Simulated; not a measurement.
# InGa5As5P (zincblende [001] superlattice): band gap by G0W0 on PBEsol

How far does one-shot GW move the PBEsol gap of InGa5As5P (zincblende [001] superlattice)?

Method: PBEsol, then G0W0 on it, plane waves, PAW.

### 1. The structure

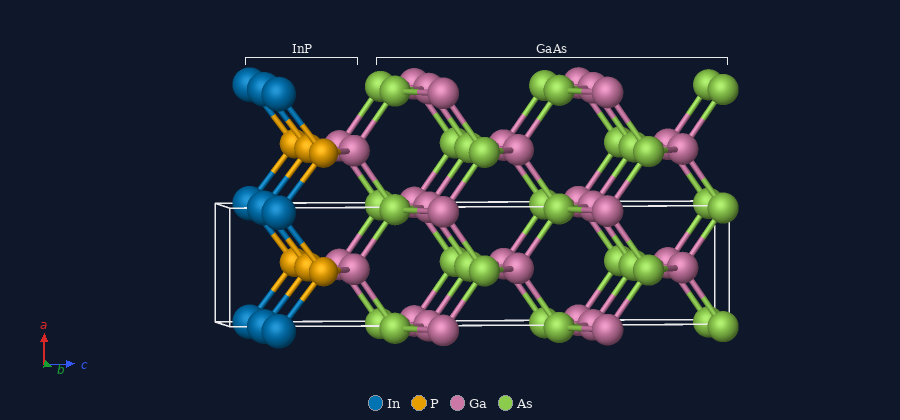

The cell as given, from the side, with the c axis across the page (indium blue, phosphorus orange, gallium pink, arsenic green). 2×2×1 cells are drawn. Some periodic images of atoms are drawn too.

The cell holds 12 atoms: 1 In, 1 P, 5 Ga and 5 As. Its edges and angles: a = 4.030 Å, b = 4.023 Å, c = 17.090 Å, α = 90.0°, β = 90.0°, γ = 90.0°. It derives from InP. Regions: InP, 2 atoms (1 In and 1 P); GaAs, 10 atoms (5 Ga and 5 As). The structure's axis is c.

The structure was relaxed with PBEsol. The runs that relaxed it are not among those shown.

The logs state that the PAW files were generated under PBE.

### 2. The PBEsol band structure

Levels along a band path and on the mesh show where this functional puts the band edges.

This step: DFT, PBEsol, plane waves, PAW; PAW set soft_1.

input.yaml reads:

```yaml
crystal:
  lattice:
    - [4.0297510915, 0.0, 0.0]
    - [0.0, 4.0230831466, 0.0]
    - [0.0, 0.0, 17.0896678541]
  atoms:
    - { symbol: In, position: [0.0, 0.0, 0.051311497] }
    - { symbol: P, position: [0.5, 0.0, 0.1408201969] }
    - { symbol: Ga, position: [0.5, 0.5, 0.2165492488] }
    - { symbol: As, position: [0.0, 0.5, 0.2986497971] }
    - { symbol: Ga, position: [0.0, 0.0, 0.3808264573] }
    - { symbol: As, position: [0.5, 0.0, 0.4629574688] }
    - { symbol: Ga, position: [0.5, 0.5, 0.5452768029] }
    - { symbol: As, position: [0.0, 0.5, 0.6273725276] }
    - { symbol: Ga, position: [0.0, 0.0, 0.7097326253] }
    - { symbol: As, position: [0.5, 0.0, 0.7918639746] }
    - { symbol: Ga, position: [0.5, 0.5, 0.8743633287] }
    - { symbol: As, position: [0.0, 0.5, 0.9555952554] }
kpoints:
  mp_grid: { grid: [6, 6, 2] }
  band_path:
    path:
      - [[0.0, 0.0, 0.0], [0.5, 0.0, 0.0], [0.5, 0.5, 0.0], [0.0, 0.5, 0.0], [0.0, 0.0, 0.0], [0.0, 0.0, 0.5], [0.5, 0.0, 0.5], [0.5, 0.5, 0.5], [0.0, 0.5, 0.5], [0.0, 0.0, 0.5]]
      - [[0.5, 0.0, 0.0], [0.5, 0.0, 0.5]]
      - [[0.0, 0.5, 0.0], [0.0, 0.5, 0.5]]
      - [[0.5, 0.5, 0.0], [0.5, 0.5, 0.5]]
    npoints: 10
hamiltonian:
  xc: pbesol
  pseudopotentials: { kind: paw, paw: { folder: soft_1 }, xc_functional: pbe }
scf:
  occupations: { method: fermi_dirac, width: 0.02 }
  n_extra_bands: 8
output:
  eigenvalues: true
  write_density: true
  write_potential: true
  elf: true
  volumetric_format: npy
```

The run is started by

```
$ dft run input.yaml --threads 3 --pin off --max-ram 92160MiB --backend cuda --events-out ev --progress --plain --runs-dir out --devices 1 --max-vram 13GiB
```

Numbers of over 12 decimals in the logs are rounded to 6 here.

Output:

```text
scf.n_extra_bands = 8 over 79 filled bands (N_el = 158.0): the run solves 87 bands
GPUs: using 1 of 1 available (devices: 1).
Engine: dft, x86_64-unknown-linux-gnu
Pseudopotentials: kind: paw
Pseudopotential: In, paw, valence charge 13, recommended cutoff 420 eV (normal), soft_1/In.paw
Pseudopotential: P, paw, valence charge 5, recommended cutoff 420 eV (normal), soft_1/P.paw
Pseudopotential: Ga, paw, valence charge 13, recommended cutoff 420 eV (normal), soft_1/Ga.paw
Pseudopotential: As, paw, valence charge 15, recommended cutoff 420 eV (normal), soft_1/As.paw
Functional definition: PBEsol
  exchange = pbesol_x
  correlation = pbesol_c
device memory: the entry about to start is reckoned to put 6.3 GiB on a device that reports 55.0 GiB free (of which the cap on the GPU budget leaves the run 13.0 GiB)
GPU FFT provider: cuFFT
GPU libraries: cuBLAS 13.8.2, cuFFT 12.4.0, cuSOLVER 12.3.4
Crystal: 12 atoms, lattice volume = 277.058 Å³
Basis set: ecut = 420 eV, 5449 PW (Γ)
Bands: 87, of which v1, the nominal top of the filled ones, is band 79 counted from 1 (78 counted from 0)
Symmetry: 4 space group operations
Space group: Pmm2 (ITA 25), of the structure as read, at distance tolerance 6.5e-5 Å
k-points: 32 of 72
Non-local potential: In, projectors of the file, l = 0: 2, l = 1: 2, l = 2: 2, l = 3: 1
Non-local potential: P, projectors of the file, l = 0: 2, l = 1: 2, l = 2: 1
Non-local potential: Ga, projectors of the file, l = 0: 2, l = 1: 2, l = 2: 3, l = 3: 1
Non-local potential: As, projectors of the file, l = 0: 2, l = 1: 2, l = 2: 3, l = 3: 1
PAW form: soft (Blöchl's): semilocal exchange-correlation on the pseudo side does not see the compensation charge
PAW frozen core: In, regenerated for the run's functional, and the local potential with it (the file was generated under x = pbe(κ = 0.804, μ = 0.219515), c = pbe(β = 0.066725))
PAW frozen core: P, regenerated for the run's functional, and the local potential with it (the file was generated under x = pbe(κ = 0.804, μ = 0.219515), c = pbe(β = 0.066725))
PAW frozen core: Ga, regenerated for the run's functional, and the local potential with it (the file was generated under x = pbe(κ = 0.804, μ = 0.219515), c = pbe(β = 0.066725))
PAW frozen core: As, regenerated for the run's functional, and the local potential with it (the file was generated under x = pbe(κ = 0.804, μ = 0.219515), c = pbe(β = 0.066725))
PAW one-centre angular grid: In, 590 points (default); XC on 64 Gauss nodes
PAW one-centre angular grid: P, 110 points (default); XC on 64 Gauss nodes
PAW one-centre angular grid: Ga, 590 points (default); XC on 64 Gauss nodes
PAW one-centre angular grid: As, 590 points (default); XC on 64 Gauss nodes
Initial density: superposition of atomic densities (chi_scale 0.1, normalization cell, long waves kept (reshape's long-wave potential 0.53 eV rms))
Initial wavefunctions: pseudopotential atomic-orbital guess
GPU buffer pool allocated for 87480 grid points (all kernels)
GPU transforms: local potential and band sums: pruned to the plane-wave sphere, on 27×27×120
Functional: x = pbesol(κ = 0.804, μ = 0.123457), c = pbesol(β = 0.046)
SCF iter   1: F=—  HF=-49051.213129 eV  |F-HF|=—  |Δ(HF+E_count)|=         —  Δρ=4.10e-2  dr2=5.45e0  ethr=3.10e-3  ⟨swp⟩=6.6  Hψ=11725  notcnv=0
preconditioner: auto → Resta (q_TF=auto, 2.485 Å⁻¹)  ε∞=4.1  [insulator: Δε(μ)=0.132 eV  Ē_g=13.195 eV  σ=0.020 eV  W_gap=0.93  n_scr=84 (ndim 8)  ℏωp=23.2 eV  f_vac=0.001  D(μ)=0.10/eV (n_scr^D=0)  ε∞_Penn≈4.1]
SCF iter   2: F=—  HF=-49050.438511 eV  |F-HF|=—  |Δ(HF+E_count)|=   7.75e-1  Δρ=2.31e-2  dr2=1.10e0  ethr=3.10e-3  ⟨swp⟩=2.2  Hψ=3574  notcnv=0  defer=86
SCF iter   3: F=—  HF=-49050.234211 eV  |F-HF|=—  |Δ(HF+E_count)|=   2.04e-1  Δρ=9.34e-3  dr2=2.86e-1  ethr=6.95e-4  ⟨swp⟩=2.5  Hψ=3382  notcnv=0  defer=92
SCF iter   4: F=—  HF=-49050.187712 eV  |F-HF|=—  |Δ(HF+E_count)|=   4.65e-2  Δρ=1.83e-3  dr2=1.49e-2  ethr=1.81e-4  ⟨swp⟩=3.3  Hψ=4213  notcnv=0  defer=92
SCF iter   5: F=—  HF=-49050.188168 eV  |F-HF|=—  |Δ(HF+E_count)|=   4.56e-4  Δρ=1.10e-3  dr2=3.48e-3  ethr=9.44e-6  ⟨swp⟩=3.0  Hψ=5769  notcnv=0  defer=84
SCF iter   6: F=—  HF=-49050.188276 eV  |F-HF|=—  |Δ(HF+E_count)|=   1.08e-4  Δρ=4.08e-4  dr2=8.18e-4  ethr=2.20e-6  ⟨swp⟩=2.1  Hψ=4995  notcnv=0  defer=84
SCF iter   7: F=—  HF=-49050.188435 eV  |F-HF|=—  |Δ(HF+E_count)|=   1.58e-4  Δρ=1.08e-4  dr2=5.21e-5  ethr=5.18e-7  ⟨swp⟩=2.0  Hψ=5229  notcnv=0  defer=84
SCF iter   8: F=—  HF=-49050.188829 eV  |F-HF|=—  |Δ(HF+E_count)|=   3.94e-4  Δρ=4.55e-5  dr2=5.61e-6  ethr=3.30e-8  ⟨swp⟩=2.0  Hψ=5279  notcnv=0  defer=84
SCF iter   9: F=—  HF=-49050.188839 eV  |F-HF|=—  |Δ(HF+E_count)|=   9.67e-6  Δρ=1.29e-5  dr2=5.26e-7  ethr=3.55e-9  ⟨swp⟩=2.0  Hψ=5252  notcnv=0  defer=84
SCF iter  10: F=—  HF=-49050.188840 eV  |F-HF|=—  |Δ(HF+E_count)|=   5.95e-7  Δρ=4.45e-6  dr2=1.76e-7  ethr=6.33e-11  ⟨swp⟩=10.5  Hψ=11094  notcnv=0
SCF iter  11: F=-49050.188840 eV  HF=-49050.188840 eV  |F-HF|=3.19e-9  |Δ(HF+E_count)|=   1.16e-8  Δρ=1.90e-6  dr2=1.51e-8  ethr=6.33e-11  ⟨swp⟩=3.0  Hψ=7132  notcnv=0
SCF 1 converged in 11 iterations: F = -49050.188840 eV  dr2 = 1.51e-8
  greatest PAW one-centre occupation: 0.999 electrons in one spin orbital (limit 2), on the As atom at site 7 (counted from 0), in its partial waves of l = 2
device memory: the entry about to start is reckoned to put 5.2 GiB on a device that reports 54.1 GiB free (of which the cap on the GPU budget leaves the run 13.0 GiB)
NSCF: frozen V_eff on 124 k-points
SCF converged after 11 iterations
Free energy (F): -49050.188840 eV
Harris-Foulkes:  -49050.188840 eV  (|F-HF|=3.19e-9)
Internal energy: -49050.188837 eV  (E = F + TS)
E sigma→0 (E₀):  -49050.188838 eV
Entropy (-TS):   -0.000003 eV (-0.000 meV/atom)
Fermi energy:    7.843201 eV
--- Per-component energies (eV) ---
  E_band       = -1681.509137
  E_kinetic    = 1336.743865
  E_local      = -21448.196875  (includes V_loc(G=0)·N_el)
  E_nonlocal   = -2059.286840
  E_hartree    = 12088.232280
  E_xc         = -877.834693
  E_vxc        = -799.606567  (∫ρ·V_xc dr)
  E_paw        = -24297.896204  (= ΣΔE_a)
  E_vpaw       = -2887.625749  (= ΣTr[D̂ρ^β])
  E_aug_tail   = -0.000882  (compensation charges beyond the density's cutoff)
  E_ewald      = -13801.378533
  E_core_change = 9.429046  (= ΣΔE_core)
  E_smearing   = -0.000003  (= −TS)
  E_closure    = 0.000000  (closes the sum)
  Σ components = -49050.188840   (vs F -49050.188840, Δ=0.00e0)
--- Band table (eV; the first three rows and the last of 32) ---
  k-point 0: bands = [... 75 lower, 6.8316, 7.5611, 7.6009, 7.6755, 8.0100, 8.9279, 9.0799, 9.1851, ... 4 higher]
  k-point 1: bands = [... 75 lower, 7.2101, 7.2281, 7.3330, 7.4763, 8.8552, 8.9430, 9.1503, 9.2449, ... 4 higher]
  k-point 2: bands = [... 75 lower, 6.7387, 6.7959, 6.9855, 7.4855, 9.2451, 9.3590, 9.5845, 9.6603, ... 4 higher]
  k-point 31: bands = [... 75 lower, 4.7960, 4.8060, 4.8239, 4.8485, 9.3403, 9.5285, 9.5599, 9.6445, ... 4 higher]
```

The job ended after 21 s (1 × NVIDIA H100 80GB HBM3 (shared by 6 runs) with 3 threads of AMD EPYC 7R13 (Zen 3), shared host; peak memory 1.2 GiB; 17 s of CPU time).

This step gave:

```
filled bands         : 79
gap                  : 0.3345 eV
valence top at       : Γ
conduction bottom at : Γ
least direct gap     : 0.3345 eV
```

Over mesh and path the gap is 0.335 eV, direct, at k = Γ.

Electronic bands along the path, in eV, zero at the top of the highest nominally filled band:

| point | band 76 | band 77 | band 78 | band 79 | band 80 | band 81 | band 82 | band 83 |
| --- | --- | --- | --- | --- | --- | --- | --- | --- |
| Γ | -0.84 | -0.11 | -0.07 | 0.00 | 0.33 | 1.25 | 1.40 | 1.51 |
| X | -1.27 | -1.24 | -1.23 | -0.57 | 1.35 | 1.46 | 1.51 | 1.68 |
| S | -2.74 | -2.72 | -2.65 | -2.62 | 1.24 | 1.41 | 1.54 | 1.67 |
| Y | -1.26 | -1.25 | -1.23 | -1.12 | 1.40 | 1.46 | 1.48 | 1.70 |
| Γ | -0.84 | -0.11 | -0.07 | 0.00 | 0.33 | 1.25 | 1.40 | 1.51 |
| Z | -0.47 | -0.45 | -0.34 | -0.20 | 1.18 | 1.27 | 1.47 | 1.57 |
| U | -1.23 | -1.19 | -1.16 | -0.57 | 0.84 | 0.96 | 2.00 | 2.29 |
| R | -2.88 | -2.87 | -2.85 | -2.83 | 1.66 | 1.85 | 1.88 | 1.97 |
| T | -1.23 | -1.18 | -1.18 | -1.11 | 0.81 | 0.97 | 2.21 | 2.27 |
| Z | -0.47 | -0.45 | -0.34 | -0.20 | 1.18 | 1.27 | 1.47 | 1.57 |
| jump to X | -1.27 | -1.24 | -1.23 | -0.57 | 1.35 | 1.46 | 1.51 | 1.68 |
| U | -1.23 | -1.19 | -1.16 | -0.57 | 0.84 | 0.96 | 2.00 | 2.29 |
| jump to Y | -1.26 | -1.25 | -1.23 | -1.12 | 1.40 | 1.46 | 1.48 | 1.70 |
| T | -1.23 | -1.18 | -1.18 | -1.11 | 0.81 | 0.97 | 2.21 | 2.27 |
| jump to S | -2.74 | -2.72 | -2.65 | -2.62 | 1.24 | 1.41 | 1.54 | 1.67 |
| R | -2.88 | -2.87 | -2.85 | -2.83 | 1.66 | 1.85 | 1.88 | 1.97 |

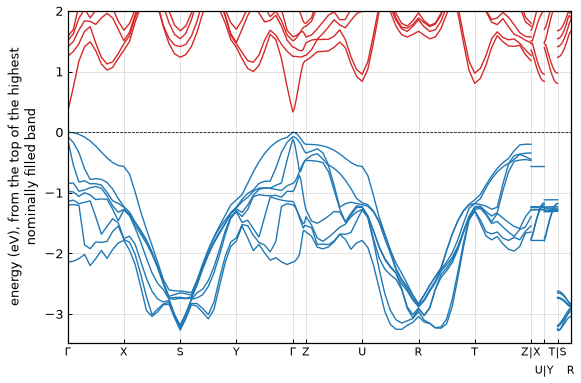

Electronic bands along the path; lines of filled and empty bands in two colours.

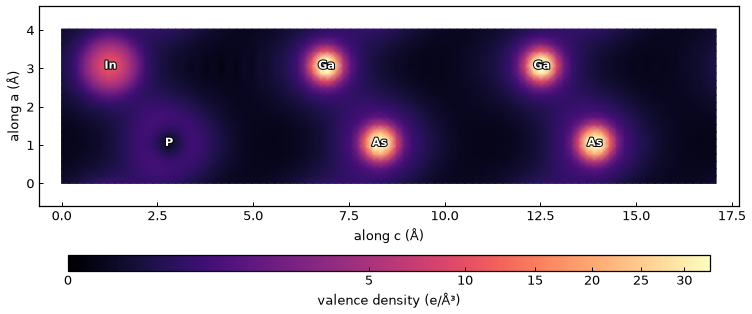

Valence density in the ca plane at fractional y = 0.000, with atoms of In and P and Ga and As within 0.2 Å of it. It is the smooth field of the valence electrons, not physical close to the nuclei. The map starts off the cell's origin, so that atoms lie inside it. The colour scale is stretched toward low values.

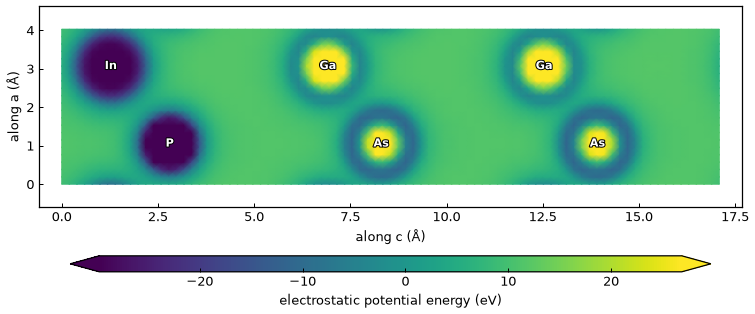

Electrostatic potential energy in the ca plane at fractional y = 0.000, with atoms of In and P and Ga and As within 0.2 Å of it. With pseudopotentials it is smooth inside the atoms' cores, unlike the true potential. The map starts off the cell's origin, so that atoms lie inside it.

[end of part 1 of 2]

[Paths, hosts, dates, memory and timing lines, banners, echoed tables and standing remarks are left out of the program output.]

[Logs are printed without paths, hosts, clocks, repeated set-up lines and the standing remarks that a program may print on its own settings, such as how far it seeks lower states.]

[Runs of the session that timed out or met a known fault of the program may be left out.]

[Cells called generated may have been cut or substituted from an entry of the Crystallography Open Database or the Materials Project.]

[Hosts, paths, dates, database ids (printed as entryN), source tags and the programs' standing remarks are cut or masked in the printed files.]

[Where an RPA ε∞ is given, it is that of the G0W0 mesh and is not shown converged in it. Names of k-points follow the symmetry that the program found, which can be lower than the space group named. Band edges on a path are those of the sampled points; other points can move an edge, and change direct to indirect where valleys lie close.]

[Hybrid gaps are those of their k-mesh and are not shown converged in it.]
